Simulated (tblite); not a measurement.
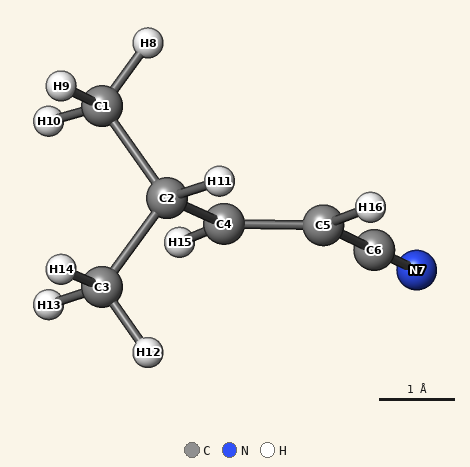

The starting structure (ball-and-stick view, seen at an oblique angle; atoms are numbered from 1 in the order of the input). Bond lengths as drawn: C–C 1.33 to 1.53 Å, C–H 1.08 to 1.10 Å and C–N 1.15 Å.

## Molecular dynamics, with input and output: C6H9N (part 1 of 3)

- system: C6H9N
- method: GFN2-xTB Langevin dynamics, gas phase (tblite 0.8.0)

The input
```
{"job": {"kind": "md", "xc": "GFN2-xTB", "basis": "xTB", "temperature": 300, "steps": 2000, "every": 50}, "charge": 0, "multiplicity": 1}
C     -1.219206    -0.784578     1.146116
C     -0.663297    -0.076222    -0.092477
C     -1.238424     1.338666    -0.201920
C      0.825856    -0.005052    -0.001692
C      1.662431    -0.559906    -0.877651
C      3.061631    -0.470357    -0.755407
N      4.203514    -0.403472    -0.667712
H     -0.809585    -1.788999     1.229334
H     -2.302429    -0.856007     1.082317
H     -0.962327    -0.231550     2.047026
H     -0.946410    -0.645727    -0.984465
H     -0.843086     1.845984    -1.079452
H     -0.981828     1.922238     0.679793
H     -2.321891     1.297126    -0.284892
H      1.220785     0.541100     0.845845
H      1.306667    -1.114300    -1.737127
```

The first line tells a small driver script what to run in tblite; the rest is the geometry in Å.

Run on 1 CPU thread, shared host.

Launch command:
```bash
OMP_NUM_THREADS=1 python <driver script> task.json out
```

Output
```
t/fs     T/K      E/eV
    0.0   244.0   -552.25602
   25.0    94.8   -551.90800
   50.0   142.7   -551.90555
   75.0   220.1   -551.94083
  100.0   180.1   -551.91536
  125.0   217.4   -551.87797
  150.0   222.9   -551.82613
  175.0   266.7   -551.84080
  200.0   271.3   -551.64869
  225.0   246.6   -551.63440
  250.0   293.3   -551.67833
  275.0   341.1   -551.81321
  300.0   260.7   -551.64393
  325.0   305.9   -551.59024
  350.0   368.0   -551.60890
  375.0   382.4   -551.43275
  400.0   330.6   -551.39288
  425.0   363.6   -551.58088
  450.0   352.7   -551.60698
  475.0   384.4   -551.76680
  500.0   331.2   -551.75549
  525.0   256.2   -551.69030
  550.0   251.2   -551.50958
  575.0   303.4   -551.72433
  600.0   257.3   -551.58819
  625.0   223.5   -551.71671
  650.0   226.2   -551.69873
  675.0   372.2   -551.90988
  700.0   259.5   -551.65575
  725.0   384.3   -551.86683
  750.0   231.1   -551.55057
  775.0   359.3   -551.81955
  800.0   281.9   -551.69892
  825.0   262.6   -551.69596
  850.0   206.5   -551.56562
  875.0   339.4   -551.72048
  900.0   316.7   -551.68031
  925.0   305.8   -551.83481
  950.0   237.9   -551.85861
  975.0   211.9   -551.85893
 1000.0   215.2   -551.91998
```

Trajectory as extended XYZ (Å, eV, eV/Å), 41 frames, from step=0 to step=40
```
16
Properties=species:S:1:pos:R:3:forces:R:3 step=0 time_fs=0.0 energy=-552.25602 temperature=244.0
C    -1.2192   -0.7846    1.1461    0.0020   0.0056  -0.0027
C    -0.6633   -0.0762   -0.0925    0.0038  -0.0007   0.0001
C    -1.2384    1.3387   -0.2019   -0.0007  -0.0057   0.0006
C     0.8259   -0.0051   -0.0017   -0.0008  -0.0016   0.0036
C     1.6624   -0.5599   -0.8777   -0.0014  -0.0036   0.0003
C     3.0616   -0.4704   -0.7554   -0.0061   0.0025  -0.0048
N     4.2035   -0.4035   -0.6677    0.0028   0.0026   0.0081
H    -0.8096   -1.7890    1.2293   -0.0041   0.0029  -0.0042
H    -2.3024   -0.8560    1.0823    0.0046  -0.0003  -0.0003
H    -0.9623   -0.2316    2.0470    0.0007  -0.0009   0.0010
H    -0.9464   -0.6457   -0.9845    0.0014   0.0038   0.0021
H    -0.8431    1.8460   -1.0795   -0.0024  -0.0036   0.0053
H    -0.9818    1.9222    0.6798    0.0003  -0.0013  -0.0070
H    -2.3219    1.2971   -0.2849    0.0029   0.0006   0.0016
H     1.2208    0.5411    0.8458    0.0029   0.0007  -0.0004
H     1.3067   -1.1143   -1.7371   -0.0058  -0.0009  -0.0034
16
Properties=species:S:1:pos:R:3:forces:R:3 step=1 time_fs=25.0 energy=-551.90800 temperature=94.8
C    -1.2259   -0.8287    1.1063    0.5146  -1.1427  -0.4244
C    -0.6957   -0.0578   -0.1184    0.2766  -1.2290  -0.1208
C    -1.2545    1.3397   -0.1888   -0.7272   0.4639  -1.4549
C     0.7821   -0.0530    0.0845    2.1198  -0.1815  -1.8405
C     1.6592   -0.5929   -0.8247   -1.8790   0.1726   0.9831
C     3.0465   -0.5562   -0.7588    2.1941   0.5691  -0.0046
N     4.2043   -0.4350   -0.7960   -1.8660  -0.3391   0.1568
H    -0.6910   -1.8161    1.1488   -0.4955   0.7422   0.0235
H    -2.3013   -1.0618    1.1250    0.4733   0.5175  -0.0872
H    -0.8845   -0.2485    1.9495   -0.4446  -0.0352   0.4954
H    -0.8401   -0.6143   -1.0834   -0.4267   0.3900   0.7623
H    -0.9636    1.7892   -1.1633   -0.0202  -0.0945   0.6133
H    -0.8880    1.9644    0.6017    0.0931   0.2051   0.3779
H    -2.3625    1.3525   -0.1933    0.5894  -0.1765   0.2247
H     1.2672    0.4895    0.8826   -0.4421   0.0705   0.3131
H     1.2700   -1.1497   -1.6732    0.0405   0.0677  -0.0176
16
Properties=species:S:1:pos:R:3:forces:R:3 step=2 time_fs=50.0 energy=-551.90555 temperature=142.7
C    -1.3038   -0.8241    1.1852   -0.1501   1.1540  -0.4592
C    -0.7484   -0.0653   -0.0592   -0.1974  -1.7140  -0.3842
C    -1.3071    1.3298   -0.0929    0.9721   0.6081   0.9607
C     0.7116   -0.0529    0.0234    2.2467  -0.3972  -0.3371
C     1.5998   -0.6958   -0.7667   -0.6363   0.7381   0.0163
C     2.9900   -0.5272   -0.7277    0.6080  -0.0545   0.0111
N     4.1280   -0.4540   -0.8823   -0.2963   0.0715   0.2699
H    -0.9932   -1.8292    1.1918    0.5937  -1.1877  -0.0471
H    -2.3877   -0.8449    1.1281   -0.0875   0.2592   0.2048
H    -0.9527   -0.3491    2.1101   -0.2908  -0.0260  -0.3221
H    -0.9475   -0.6634   -1.0011   -0.4724   0.6262   0.8326
H    -1.0330    1.8562   -0.9826    0.4646   0.3348  -0.4751
H    -0.9050    1.8782    0.8055   -0.5741  -0.3461  -0.8933
H    -2.3623    1.3100   -0.0836   -1.1378  -0.0166   0.3179
H     1.2140    0.4970    0.8058   -0.3806   0.2774   0.3807
H     1.3853   -1.2416   -1.6693   -0.6618  -0.3272  -0.0759
16
Properties=species:S:1:pos:R:3:forces:R:3 step=3 time_fs=75.0 energy=-551.94083 temperature=220.1
C    -1.4083   -0.7458    1.3005   -0.0299  -0.2940  -0.2317
C    -0.8290   -0.1141    0.0026    0.4475  -0.4184   0.5977
C    -1.3402    1.3284   -0.0978    1.0001   0.2991   0.4385
C     0.6752   -0.0881    0.0544   -1.4139   1.6134   1.5674
C     1.4879   -0.6730   -0.7569    2.6737  -1.7282  -1.4405
C     2.9272   -0.5985   -0.7871   -2.3863   0.3962   0.3682
N     4.0488   -0.4662   -0.8987    1.4464   0.0028  -0.0743
H    -1.2038   -1.8290    1.3624   -0.0509   0.4856  -0.1717
H    -2.4940   -0.6011    1.2686    0.2541  -0.1137   0.1724
H    -1.0128   -0.2990    2.2270   -0.1045   0.0396  -0.5812
H    -1.0575   -0.7521   -0.8692   -0.5185   0.4039   0.2567
H    -0.9018    1.8562   -0.9397    0.2211  -0.0163  -0.0171
H    -1.1107    1.8815    0.8323    0.2634  -0.3051  -0.4277
H    -2.3856    1.4265   -0.1932   -1.2651  -0.4000  -0.2559
H     1.1050    0.5802    0.7762    0.0000   0.3276   0.4194
H     1.1906   -1.4163   -1.4629   -0.5371  -0.2925  -0.6202
16
Properties=species:S:1:pos:R:3:forces:R:3 step=4 time_fs=100.0 energy=-551.91536 temperature=180.1
C    -1.4334   -0.6372    1.3581   -0.1335  -1.7039   1.0165
C    -0.8607   -0.1303    0.0586    0.2971   1.0796   1.2458
C    -1.3667    1.3071   -0.0957   -1.4449  -0.1067  -2.2736
C     0.6317   -0.0595    0.1522   -0.1078   0.0235   0.4713
C     1.3841   -0.7133   -0.7097    0.7714  -0.8502  -0.9811
C     2.7935   -0.5975   -0.8081   -1.7732  -0.1856   0.3415
N     3.9170   -0.4686   -0.9115    1.4885   0.1312  -0.1449
H    -1.2418   -1.7576    1.4797   -0.4696   1.3435  -0.1791
H    -2.5096   -0.4189    1.3729    0.3122  -0.3889   0.1403
H    -0.9763   -0.1688    2.2474   -0.1687  -0.0232  -0.5445
H    -1.1743   -0.7366   -0.7858   -0.0168  -0.0403  -0.0719
H    -0.8495    1.6998   -0.9888   -0.2712   0.3548   0.5067
H    -1.2946    1.9611    0.7387    0.6750   0.1598   0.6659
H    -2.4778    1.3295   -0.3398    1.1600  -0.2951   0.1182
H     1.1188    0.4975    0.9632   -0.5215   0.0339  -0.4508
H     0.9403   -1.4085   -1.4380    0.2032   0.4676   0.1399
16
Properties=species:S:1:pos:R:3:forces:R:3 step=5 time_fs=125.0 energy=-551.87797 temperature=217.4
C    -1.4865   -0.6623    1.4464   -0.8232   0.1066  -0.6437
C    -0.9363   -0.0992    0.1344    0.9039   0.8942   1.4853
C    -1.4010    1.3450   -0.0576   -2.0373  -0.0786  -0.2489
C     0.5876   -0.1174    0.1812   -0.0504  -0.2153  -0.4746
C     1.3543   -0.8172   -0.6883   -1.0026   0.7009   0.1154
C     2.7540   -0.5929   -0.7690   -0.3251  -0.9704  -0.2466
N     3.8930   -0.5427   -0.9157   -0.2804   0.2625   0.1460
H    -1.2111   -1.6846    1.4785   -0.1221  -1.1866   0.0699
H    -2.5808   -0.5392    1.5330    0.5210  -0.1587  -0.2288
H    -1.0471   -0.2304    2.2965    0.5733   0.9205   1.0257
H    -1.3687   -0.6897   -0.6363    0.1116  -0.5354  -0.9652
H    -0.9223    1.7953   -0.9133    0.1304   0.1949  -0.0787
H    -1.3519    1.9997    0.8140    0.5258  -0.3115  -0.0555
H    -2.5189    1.2887   -0.2751    1.2144   0.1532   0.0489
H     1.0416    0.5298    0.9584   -0.3182  -0.4602  -0.6617
H     0.8278   -1.4701   -1.4407    0.9788   0.6840   0.7126
16
Properties=species:S:1:pos:R:3:forces:R:3 step=6 time_fs=150.0 energy=-551.82613 temperature=222.9
C    -1.4954   -0.7404    1.5136   -1.1932   3.3715  -0.8235
C    -0.9769   -0.1119    0.1540    0.9876   0.0884   1.3754
C    -1.4021    1.3650    0.0298    0.5035  -0.2706   1.4179
C     0.5540   -0.1633    0.2107   -0.2060   0.0652  -0.8842
C     1.3090   -0.8010   -0.7186   -0.9577  -0.1203   0.7142
C     2.7223   -0.7713   -0.7986   -1.2041   0.5657   0.0431
N     3.8312   -0.5315   -0.9404    0.6620  -0.2327   0.0154
H    -1.1682   -1.6980    1.5997    0.9733  -2.5804   0.2448
H    -2.6039   -0.7442    1.5037    0.5695   0.0798   0.0327
H    -1.1659   -0.1420    2.3861   -0.1278  -0.3066  -0.5696
H    -1.4351   -0.6836   -0.6405    0.2946  -0.2356  -0.3906
H    -1.0138    1.9473   -0.7960    0.3151  -0.3587  -0.0931
H    -1.1376    1.8593    0.9894   -0.0548  -0.0394  -0.6773
H    -2.4577    1.3530   -0.0296   -1.1554   0.2379  -0.1355
H     0.9495    0.4972    1.0053    0.0519  -0.6642  -0.6340
H     0.7740   -1.4204   -1.4648    0.5415   0.3998   0.3643
16
Properties=species:S:1:pos:R:3:forces:R:3 step=7 time_fs=175.0 energy=-551.84080 temperature=266.7
C    -1.4469   -0.7480    1.5188   -0.4128  -1.0594   0.6818
C    -0.8831   -0.0962    0.2753   -0.9180  -1.2311  -1.1866
C    -1.3312    1.3285    0.1620    0.0447   0.6737  -1.1832
C     0.5682   -0.2158    0.1630    0.2048   0.0176   0.2565
C     1.2044   -0.8831   -0.7977    1.4062   1.4259   1.3314
C     2.6152   -0.7405   -0.8179   -1.5174  -0.5909  -0.2968
N     3.7386   -0.6075   -0.9175    1.4881   0.1940   0.0204
H    -1.1164   -1.8382    1.7036   -0.1979   1.8665  -0.2610
H    -2.5092   -0.7786    1.3021   -0.3434  -0.2557   0.4091
H    -1.3297   -0.1119    2.4082    0.3155  -0.4996  -0.2240
H    -1.3502   -0.6200   -0.5815    0.2133  -0.1192   0.0672
H    -1.0993    1.7491   -0.8294    0.2412  -0.2037   0.2495
H    -0.8365    1.9109    0.8886    0.4186   0.8343   0.8659
H    -2.3904    1.4501    0.2456   -0.6576  -0.1580   0.3731
H     1.0768    0.2889    0.9710    0.4521  -0.0848  -0.0409
H     0.7561   -1.3031   -1.6342   -0.7373  -0.8097  -1.0623
16
Properties=species:S:1:pos:R:3:forces:R:3 step=8 time_fs=200.0 energy=-551.64869 temperature=271.3
C    -1.5444   -0.8163    1.5315    1.2398  -1.1624   1.2015
C    -0.9508   -0.1628    0.3168    0.1584  -0.3728  -1.6221
C    -1.3286    1.3287    0.1991   -2.0674  -0.8498   0.0250
C     0.5516   -0.3124    0.2372   -1.6727   0.1017  -1.1870
C     1.2108   -0.7493   -0.8250   -0.1641  -1.2824  -0.7356
C     2.6050   -0.7833   -0.9345   -0.1415   0.3934   0.8387
N     3.7443   -0.7526   -0.8501    0.7287  -0.0874  -0.3088
H    -1.0601   -1.8512    1.8147   -0.7301   2.0359  -0.5844
H    -2.6022   -0.9741    1.4663   -0.4169  -0.0160  -0.2016
H    -1.3473   -0.0668    2.2866   -0.0813  -0.4252   0.8855
H    -1.3850   -0.6094   -0.5771    0.0078  -0.4052  -0.2783
H    -1.1452    1.6699   -0.7967    0.3389   0.2187  -0.5929
H    -0.7729    1.9275    0.8803    0.0176   0.4773   0.6404
H    -2.4819    1.4219    0.3176    1.9256  -0.0094   0.2439
H     1.0500    0.1736    0.9917    1.2173   0.9191   1.6593
H     0.7594   -1.3558   -1.6119   -0.3600   0.4646   0.0163
16
Properties=species:S:1:pos:R:3:forces:R:3 step=9 time_fs=225.0 energy=-551.63440 temperature=246.6
C    -1.5403   -0.8209    1.6029    1.5177  -0.5462   0.1955
C    -1.0134   -0.2482    0.2989   -0.7216   0.8051  -1.5574
C    -1.3588    1.2693    0.2617   -0.3841  -0.9426   1.4281
C     0.4834   -0.2849    0.1911   -0.8865  -0.7937   2.3525
C     1.1529   -0.6891   -0.8538    2.3947  -0.1819  -1.9237
C     2.5857   -0.7809   -0.8021    1.4377  -0.3092  -0.1769
N     3.7399   -0.9228   -0.8514   -2.0836   0.3215   0.1979
H    -1.0645   -1.7985    1.6895    0.0757  -0.0943   0.3969
H    -2.5793   -1.0014    1.8085   -0.4609   0.4819  -0.6753
H    -1.1384   -0.1449    2.3473   -0.1025  -0.2236   0.6283
H    -1.4218   -0.7999   -0.5726   -0.0465   0.3519   0.2747
H    -1.0778    1.7926   -0.6272    0.3166   0.0755  -0.3758
H    -0.7705    1.6053    1.1533   -0.8528   0.5878  -0.8481
H    -2.4539    1.3754    0.4051    0.7466   0.1830   0.1152
H     1.0169   -0.1802    1.1730   -0.3848   0.1624  -1.0200
H     0.8742   -0.8760   -1.9120   -0.5658   0.1225   0.9880
16
Properties=species:S:1:pos:R:3:forces:R:3 step=10 time_fs=250.0 energy=-551.67833 temperature=293.3
C    -1.5027   -0.8306    1.6596   -0.9565  -2.7256   0.7342
C    -1.0724   -0.2346    0.3860   -1.8036   1.1874  -2.0651
C    -1.4806    1.2892    0.2949    2.5262  -0.8559   0.8258
C     0.3410   -0.3754    0.2599    3.3396   0.3768   0.6421
C     1.0750   -0.5865   -0.8543    0.8022  -0.2911   1.7373
C     2.4981   -0.7876   -0.7977    0.1494   0.1571  -0.6850
N     3.6354   -0.9621   -0.9242   -1.2820   0.1839   0.3948
H    -1.2359   -1.9294    1.5958   -0.1740   0.8663   0.2687
H    -2.5935   -0.8442    1.7855    0.3029   0.3951   0.1083
H    -1.0030   -0.4585    2.5328    0.0262   0.4537   0.2868
H    -1.5844   -0.7773   -0.4625    0.2771   0.5373   0.5412
H    -1.0580    1.7529   -0.5901    0.0166  -0.0372  -0.0728
H    -1.0467    1.8096    1.1939   -0.8292  -0.4056  -0.8552
H    -2.5112    1.2511    0.2282   -1.9011   0.6154   0.2378
H     0.8476   -0.1784    1.2772   -0.2445  -0.4301  -1.7057
H     0.6420   -0.7559   -1.8143   -0.2492  -0.0275  -0.3933
16
Properties=species:S:1:pos:R:3:forces:R:3 step=11 time_fs=275.0 energy=-551.81321 temperature=341.1
C    -1.5919   -0.9096    1.7646   -0.3979   0.3827   0.8635
C    -1.0785   -0.2615    0.4652   -1.2809   0.6790   0.1071
C    -1.4580    1.2907    0.3707   -0.0896  -1.6089  -0.8977
C     0.3723   -0.3759    0.3761    1.3495  -0.7102  -2.0134
C     0.9925   -0.6124   -0.8142   -0.4137   0.6045   0.5895
C     2.3842   -0.7923   -0.9773    0.0349   0.0608   0.9407
N     3.5218   -0.9515   -0.8927   -0.3927   0.0425  -0.4073
H    -1.6606   -2.0149    1.8221    0.2417   0.6570  -0.6653
H    -2.6199   -0.5193    1.8798    0.4522  -0.2956   0.3801
H    -0.9691   -0.6297    2.6627   -0.6864   0.0554  -0.9832
H    -1.5716   -0.7323   -0.4157    0.2407   0.1178   0.5304
H    -1.1756    1.5850   -0.6466   -0.3163   0.0259   0.0710
H    -0.8201    1.8750    0.9991   -0.1910   0.2372   0.7679
H    -2.5518    1.4242    0.4973    0.9338   0.0882   0.1865
H     0.9238   -0.3189    1.2858    0.3758  -0.0234   0.3767
H     0.4038   -0.5507   -1.7297    0.1400  -0.3129   0.1533
16
Properties=species:S:1:pos:R:3:forces:R:3 step=12 time_fs=300.0 energy=-551.64393 temperature=260.7
C    -1.7568   -0.8346    1.8814    1.7956   1.3480  -0.7199
C    -1.1425   -0.2883    0.5113   -0.6783   0.2319   1.4296
C    -1.3819    1.2383    0.4732   -0.8766  -0.1702  -1.2205
C     0.3516   -0.4308    0.3669   -1.1568  -0.7820  -1.5740
C     0.9193   -0.6377   -0.8507   -1.8240  -0.5761   1.2144
C     2.2817   -0.8349   -0.8934   -1.1124   0.4668  -0.3459
N     3.4095   -0.9139   -0.9026    2.4488  -0.3428  -0.0274
H    -1.8840   -1.8802    1.9151   -0.3515  -1.1104  -0.4012
H    -2.6635   -0.3204    2.2008    0.1913  -0.1042  -0.4045
H    -0.9678   -0.6332    2.6113   -0.2577   0.1800   0.2523
H    -1.6100   -0.7362   -0.3502   -0.4459  -0.3311  -0.1545
H    -1.3741    1.5204   -0.5969   -0.3937   0.0766   0.4094
H    -0.4994    1.7118    0.8427    0.0571   0.6165   0.9172
H    -2.3621    1.5476    0.9383    1.3563  -0.2362  -0.4179
H     0.8925   -0.3725    1.2697    0.7663   0.2535   0.5642
H     0.3050   -0.8886   -1.7331    0.4814   0.4798   0.4790
```

Time and hardware: the tblite run behind this (16 atoms in its input) needed 9.9 s (wall time) on one thread of Arm Neoverse V1, with a peak memory of 0.24 GiB. The machine was shared with other jobs.
